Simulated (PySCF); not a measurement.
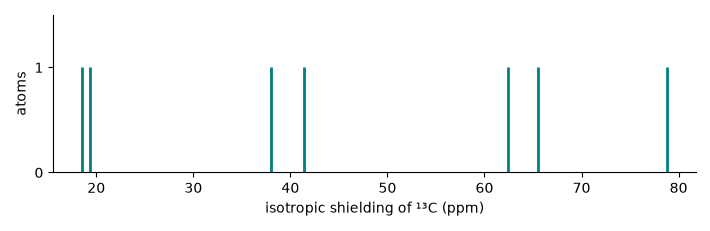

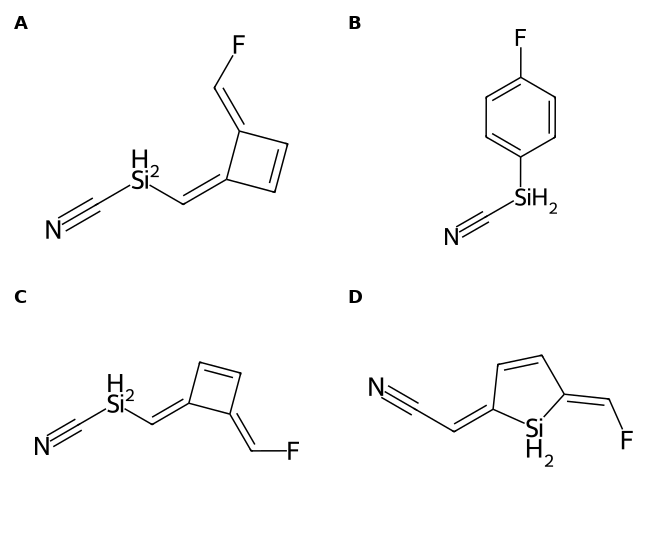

The sticks are computed shieldings of one of the molecules, for one fixed geometry (GFN2-xTB) with near-equal lines merged to their mean. Low shielding means a high chemical shift. Method: GIAO PBE0/pcSseg-1 NMR shielding, non-relativistic, gas phase (PySCF 2.14.0).

### Which molecule gives this pattern?

D, `N#C/C=C1C=C/C(=C/F)[SiH2]\1`. Its 7 C atoms give lines at 18.6, 19.4, 38.0, 41.4, 62.4, 65.5, 78.8 ppm.

The geometry is semi-empirical. Around Si such bond lengths and angles can be off by a tenth of an ångström or more and by several degrees, and values that hang on the shape move with them.

Run times: 4 timed runs behind this (PBE0/pcSseg-1 NMR shielding; inputs of 16 atoms) needed 70 to 94 s of wall time each, on one thread of Arm Neoverse N1. The hosts were shared, so the times are rough.
